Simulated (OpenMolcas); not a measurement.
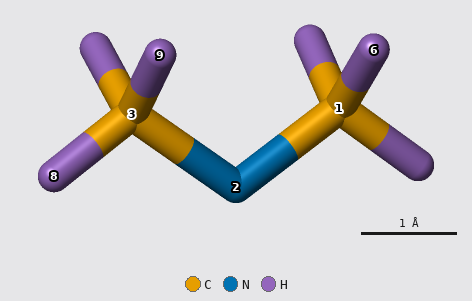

*The structure as given in the input (stick view, seen at a tilt; atoms are numbered from 1 in the order of the input).*

Bond lengths as drawn: C–H 1.09 to 1.10 Å and C–N 1.43 Å.

# Single-point calculation, with input and output: C2H6N (part 1 of 3)

- system: C2H6N, multiplicity 2, SMILES C[N]C
- method: ROMP2/6-311+G**, ROHF (OpenMolcas 26.06)

The geometry comes from this level: PBE0-D4/def2-TZVP.

**The input**
```
&GATEWAY
 BASLIB
 $CurrDir
 COORD
 struct.xyz
 BASIS
 6-311pGss
 GROUP
 NoSym

&SEWARD

&SCF
 UHF
 SPIN
 2
 THRESHOLDS
 1e-10 1e-07 1e-07 1e-05
 PRORBITALS
 1 1

&RASSCF
 FILEORB
 $Project.UnaOrb
 SPIN
 2
 NACTEL
 1 0 0
 INACTIVE
 12
 RAS2
 1
 OUTORBITALS
 Canonical
 ORBLISTING
 Nothing

&CASPT2
 IPEA
 0.0
 FROZEN
 3
```

**File struct.xyz**
```
9

C     -0.237500     0.857100    -0.780700
N      0.449100    -0.385400    -0.632700
C      0.306100    -0.915300     0.684800
H     -1.312700     0.746500    -0.567800
H     -0.119300     1.246400    -1.792900
H      0.138800     1.607400    -0.067200
H     -0.753900    -1.087700     0.930800
H      0.845300    -1.858500     0.783100
H      0.684000    -0.210600     1.442500
```

Machine: 1 thread of Arm Neoverse N1, 98 GiB of memory available, shared host.

Run as:
```bash
export MOLCAS_MEM=1860
pymolcas test.inp > test.log
```

**The program's output**
```
--- Start Module: gateway ---

                                              &GATEWAY

                       available to each process: 1.9 GB of memory, 1 thread

 Basis Set     1 Label: C.6-311PGSS
 Basis set is read from library:.
 basistype.tbl is not found

 Basis Set     2 Label: N.6-311PGSS
 Basis set is read from library:.
 basistype.tbl is not found

 Basis Set     3 Label: C.6-311PGSS
 Basis set is read from library:.
 basistype.tbl is not found

 Basis Set     4 Label: H.6-311PGSS
 Basis set is read from library:.
 basistype.tbl is not found

++    Symmetry information:
      ---------------------

                    Character Table for C1

                             E
                    a        1  x, y, xy, Rz, z, xz, Ry, yz, Rx, I
--

++    Basis set information:
      ----------------------

      Basis set label: C.6-311PGSS.........

      Electronic valence basis set:
      ------------------
      Associated Effective Charge   6.000000 au
      Associated Actual Charge      6.000000 au
      Nuclear Model: Point charge

      Shell  nPrim  nBasis  Cartesian Spherical Contaminant
         s      12       5        X
         p       6       4        X
         d       1       1                 X

      Basis set label: N.6-311PGSS.........

      Electronic valence basis set:
      ------------------
      Associated Effective Charge   7.000000 au
      Associated Actual Charge      7.000000 au
      Nuclear Model: Point charge

      Shell  nPrim  nBasis  Cartesian Spherical Contaminant
         s      12       5        X
         p       6       4        X
         d       1       1                 X

      Basis set label: C.6-311PGSS.........

      Electronic valence basis set:
      ------------------
      Associated Effective Charge   6.000000 au
      Associated Actual Charge      6.000000 au
      Nuclear Model: Point charge

      Shell  nPrim  nBasis  Cartesian Spherical Contaminant
         s      12       5        X
         p       6       4        X
         d       1       1                 X

      Basis set label: H.6-311PGSS.........

      Electronic valence basis set:
      ------------------
      Associated Effective Charge   1.000000 au
      Associated Actual Charge      1.000000 au
      Nuclear Model: Point charge

      Shell  nPrim  nBasis  Cartesian Spherical Contaminant
         s       5       3        X
         p       1       1        X
--

++    Molecular structure info:
      -------------------------

                    ************************************************
                    **** Cartesian Coordinates / bohr, angstrom ****
                    ************************************************

     Center  Label                x              y              z                     x              y              z
        1      C1              -0.448810       1.619684      -1.475309             -0.237500       0.857100      -0.780700
        2      N2               0.848676      -0.728300      -1.195630              0.449100      -0.385400      -0.632700
        3      C3               0.578445      -1.729666       1.294084              0.306100      -0.915300       0.684800
        4      H4              -2.480643       1.410681      -1.072986             -1.312700       0.746500      -0.567800
        5      H5              -0.225444       2.355355      -3.388090             -0.119300       1.246400      -1.792900
        6      H6               0.262294       3.037546      -0.126990              0.138800       1.607400      -0.067200
        7      H7              -1.424665      -2.055455       1.758957             -0.753900      -1.087700       0.930800
        8      H8               1.597385      -3.512056       1.479845              0.845300      -1.858500       0.783100
        9      H9               1.292573      -0.397976       2.725930              0.684000      -0.210600       1.442500

                    ***************************************
                    *    InterNuclear Distances / bohr    *
                    ***************************************

               1 C1            2 N2            3 C3            4 H4            5 H5            6 H6
    1 C1       0.000000
    2 N2       2.697169        0.000000
    3 C3       4.465752        2.697116        0.000000
    4 H4       2.081801        3.959122        4.982251        0.000000
    5 H5       2.061512        3.933134        6.265492        3.367200        0.000000
    6 H6       2.081818        3.958211        4.984548        3.326456        3.367202        0.000000
    7 H7       4.991935        3.957145        2.081993        4.598814        6.883710        5.686940
    8 H8       6.265350        3.932941        2.061470        6.883357        7.838750        6.874712
    9 H9       4.975317        3.960403        2.081720        5.651563        6.875060        4.582951

               7 H7            8 H8            9 H9
    7 H7       0.000000
    8 H8       3.366360        0.000000
    9 H9       3.326507        3.367957        0.000000

                    *******************************************
                    *    InterNuclear Distances / angstrom    *
                    *******************************************

               1 C1            2 N2            3 C3            4 H4            5 H5            6 H6
    1 C1       0.000000
    2 N2       1.427281        0.000000
    3 C3       2.363174        1.427252        0.000000
    4 H4       1.101641        2.095077        2.636494        0.000000
    5 H5       1.090905        2.081325        3.315556        1.781846        0.000000
    6 H6       1.101651        2.094595        2.637709        1.760284        1.781847        0.000000
    7 H7       2.641618        2.094031        1.101743        2.433588        3.642703        3.009399
    8 H8       3.315480        2.081223        1.090883        3.642516        4.148088        3.637941
    9 H9       2.632824        2.095755        1.101599        2.990678        3.638125        2.425193

               7 H7            8 H8            9 H9
    7 H7       0.000000
    8 H8       1.781401        0.000000
    9 H9       1.760312        1.782246        0.000000

                    **************************************
                    *    Valence Bond Angles / degree    *
                    **************************************
                          Atom centers                 Phi
                      2 N2       1 C1       4 H4       111.23
                      2 N2       1 C1       5 H5       110.78
                      2 N2       1 C1       6 H6       111.19
                      4 H4       1 C1       5 H5       108.72
                      4 H4       1 C1       6 H6       106.06
                      5 H5       1 C1       6 H6       108.72
                      1 C1       2 N2       3 C3       111.76
                      2 N2       3 C3       7 H7       111.14
                      2 N2       3 C3       8 H8       110.77
                      2 N2       3 C3       9 H9       111.29
                      7 H7       3 C3       8 H8       108.67
                      7 H7       3 C3       9 H9       106.06
                      8 H8       3 C3       9 H9       108.76

           ***************************************************************
           *              Valence Dihedral Angles / degree               *
           ***************************************************************
                    Atom centers                       Phi1     Phi2     Theta
           3 C3       2 N2       1 C1       4 H4        111.76   111.23   -58.86
           3 C3       2 N2       1 C1       5 H5        111.76   110.78  -179.90
           3 C3       2 N2       1 C1       6 H6        111.76   111.19    59.10
           1 C1       2 N2       3 C3       7 H7        111.76   111.14    59.69
           1 C1       2 N2       3 C3       8 H8        111.76   110.77  -179.39
           1 C1       2 N2       3 C3       9 H9        111.76   111.29   -58.27
--

            Nuclear Potential Energy             77.20513658 au

--- Stop Module: gateway /rc=_RC_ALL_IS_WELL_ ---

--- Start Module: seward ---

                                              &SEWARD

                       available to each process: 1.9 GB of memory, 1 thread

               SEWARD will generate:
                  Multipole Moment integrals up to order  2
                  Kinetic Energy integrals
                  Nuclear Attraction integrals (point charge)
                  One-Electron Hamiltonian integrals
                  Velocity integrals
                  Orbital angular momentum around (  0.2827  -0.2423  -0.3980 )
                  Velocity quadrupole around (  0.2827  -0.2423  -0.3980 )
                  Two-Electron Repulsion integrals

                   Integrals are discarded if absolute value <: 1.00E-14
                   Integral cutoff threshold is set to       <: 1.00E-16

            Nuclear Potential Energy             77.20513658 au

      Basis set specifications :
      Symmetry species         a
      Basis functions          102

--- Stop Module: seward /rc=_RC_ALL_IS_WELL_ ---
--- Module seward spent 5 seconds ---

--- Start Module: scf ---

                                                &SCF

                       available to each process: 1.9 GB of memory, 1 thread

++    Input section:
      --------------

      Header of the integral files:

      Cartesian coordinates in angstrom:
      -----------------------------------------------------
      No.  Label        X            Y            Z
      -----------------------------------------------------
       1   C1        -0.23750000   0.85710000  -0.78070000
       2   N2         0.44910000  -0.38540000  -0.63270000
       3   C3         0.30610000  -0.91530000   0.68480000
       4   H4        -1.31270000   0.74650000  -0.56780000
       5   H5        -0.11930000   1.24640000  -1.79290000
       6   H6         0.13880000   1.60740000  -0.06720000
       7   H7        -0.75390000  -1.08770000   0.93080000
       8   H8         0.84530000  -1.85850000   0.78310000
       9   H9         0.68400000  -0.21060000   1.44250000
      -----------------------------------------------------
      Nuclear repulsion energy =   77.20513658
--

++    Orbital specifications:
      -----------------------

      Symmetry species               1
                                     a
      Frozen orbitals                0
      Occupied orbitals alpha       13
      Occupied orbitals beta        12
      Secondary orbitals alpha      89
      Secondary orbitals beta       90
      Deleted orbitals               0
      Total number of orbitals     102
      Number of basis functions    102
--

      Molecular charge                           0.000

++    Optimization specifications:
      ----------------------------

      SCF Algorithm: Conventional USCF
      D(i)-D(i-1) density differences are used
      Number of density matrices in core                 5
      Maximum number of NDDO SCF iterations            400
      Maximum number of HF SCF iterations              400
      Threshold for SCF energy change             1.00E-10
      Threshold for density matrix                1.00E-07
      Threshold for Fock matrix                   1.00E-07
      Threshold for linear dependence             1.00E-09
      Threshold at which DIIS is turned on        1.50E-01
      Maximum depth in the DIIS procedure                5
      Maximum depth in the BFGS Hessian update          30
      Threshold at which QNR/C2DIIS is turned on  7.50E-02
      Threshold for Norm(delta) (QNR/C2DIIS)      1.00E-05
      All orbitals punched on: UHFORB
--

      Input vectors read from INPORB
      Orbital file label: *Guess orbitals

++ Convergence information
                               UHF SCF        iterations: Energy and convergence statistics
```

Run time: the OpenMolcas run behind this (9 atoms in its input) needed 31 s (wall time) on one thread of Arm Neoverse N1. The machine was shared with other jobs.
